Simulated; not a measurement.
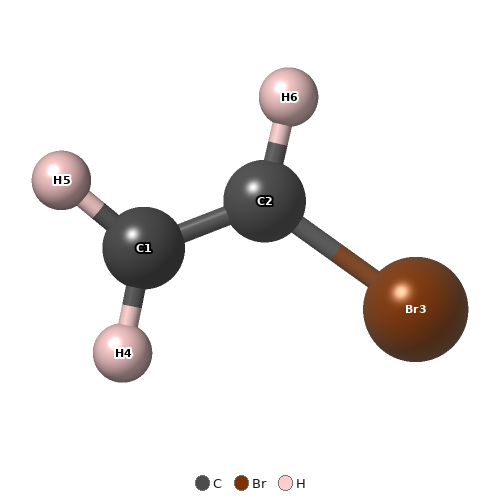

The system is C2H3Br, SMILES C=CBr; the picture shows the reference structure. Coordinates scanned: (1) angle H4–C1–C2; (2) dihedral H4–C1–C2–Br3. Nothing is relaxed (all other coordinates rigid). The grid has 11 × 10 points; 66 points were computed and 44 follow by symmetry. All energies are given in eV relative to the lowest grid point. The dihedral twists a double bond; near 90° a spin-restricted reference is unreliable. Theory: RKS CAM-B3LYP-D4/def2-TZVP.

Its coordinates:

```json
{"atom": "C", "x (Å)": "-0.5420", "y (Å)": "0.1980", "z (Å)": "-0.4789"}
{"atom": "C", "x (Å)": "0.4235", "y (Å)": "0.0173", "z (Å)": "0.3942"}
{"atom": "Br", "x (Å)": "1.2093", "y (Å)": "-1.6642", "z (Å)": "0.7386"}
{"atom": "H", "x (Å)": "-0.9543", "y (Å)": "-0.6120", "z (Å)": "-1.0636"}
{"atom": "H", "x (Å)": "-0.9482", "y (Å)": "1.1900", "z (Å)": "-0.6275"}
{"atom": "H", "x (Å)": "0.8537", "y (Å)": "0.8070", "z (Å)": "0.9910"}
```

Range: angle H4–C1–C2 from 97.4 to 147.4°; dihedral H4–C1–C2–Br3 from −180 to 144°.

**What landscape does the calculation give?**

The lowest grid point is at angle H4–C1–C2 = 122.4°, dihedral H4–C1–C2–Br3 = 0°. Some other grid points that lie below all their computed neighbours, which need not make them true minima: angle H4–C1–C2 = 122.4°, dihedral H4–C1–C2–Br3 = −180° (0.008 eV higher). The highest grid point, angle H4–C1–C2 = 97.4°, dihedral H4–C1–C2–Br3 = −72°, lies 3.15 eV above the lowest.

```tsv
dihedral H4–C1–C2–Br3 ↓, angle H4–C1–C2 →	97.4	102.4	107.4	112.4	117.4	122.4	127.4	132.4	137.4	142.4	147.4
144	1.17	0.98	0.83	0.73	0.68	0.67	0.69	0.77	0.88	1.03	1.22
108	3.08	2.90	2.76	2.65	2.59	2.57	2.58	2.64	2.73	2.86	3.03
72	3.15	2.95	2.79	2.67	2.60	2.56	2.56	2.61	2.70	2.82	2.99
36	1.26	1.04	0.88	0.76	0.68	0.66	0.67	0.74	0.84	0.98	1.17
0	0.60	0.38	0.21	0.09	0.02	0.00	0.02	0.09	0.20	0.35	0.54
−36	1.26	1.04	0.88	0.76	0.68	0.66	0.67	0.74	0.84	0.98	1.17
−72	3.15	2.95	2.79	2.67	2.60	2.56	2.56	2.61	2.70	2.82	2.99
−108	3.08	2.90	2.76	2.65	2.59	2.57	2.58	2.64	2.73	2.86	3.03
−144	1.17	0.98	0.83	0.73	0.68	0.67	0.69	0.77	0.88	1.03	1.22
−180	0.51	0.31	0.17	0.07	0.02	0.01	0.04	0.12	0.24	0.40	0.60
```

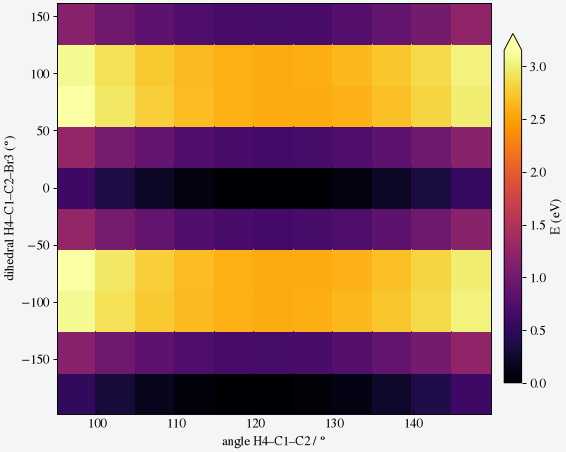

Drawn: one coloured cell a grid point, one colour for all values above the top of the scale.

Each point was launched as `dft run input.yaml --threads 1 --pin off --max-ram 2560MiB --backend cpu --events-out ev --progress --plain --runs-dir out`. The whole map (66 points run) took 5.3 min on 1 thread of Arm Neoverse V2, with other jobs on the host.
